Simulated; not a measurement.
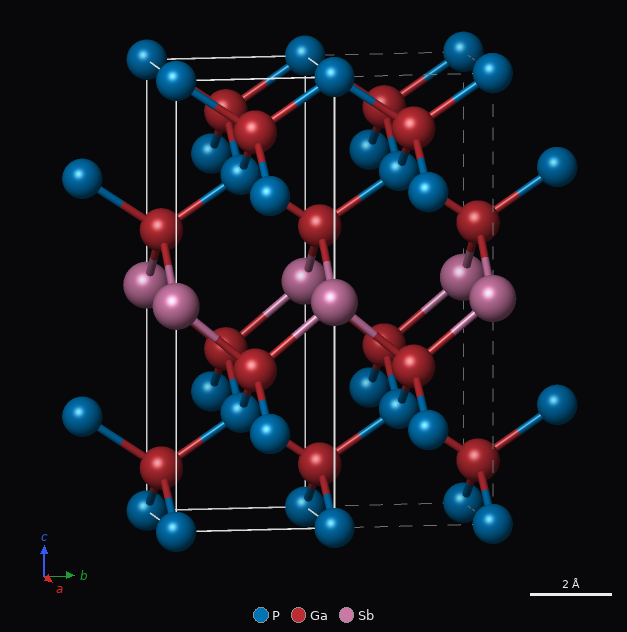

Structure drawing (ball-and-stick), viewed slightly off an axis. The solid frame is a single conventional unit cell within a 1×2×1 block. Some neighbours outside the box are added.

Ga4SbP3, space group P-4m2 (No. 115), a = 3.98 Å, b = 3.98 Å, c = 11.24 Å, α = 90.00°, β = 90.00°, γ = 90.00°.

Level of theory and settings: unnamed code, difference of finished runs, DFT, PBE with spin-orbit coupling, plane waves, PAW, a 420 eV plane-wave basis.

Metal or not?

Answer. A semiconductor at this level, with a gap of 0.55 eV.

Source of the structure: a structure type filled with these elements by a generator (whether the compound takes this form wasn't checked). Earlier steps of the study, as a rule a relaxation of our own, may have changed the cell and positions, so they can lie some per cent off the listed ones. It was the input of a calculation with the program.
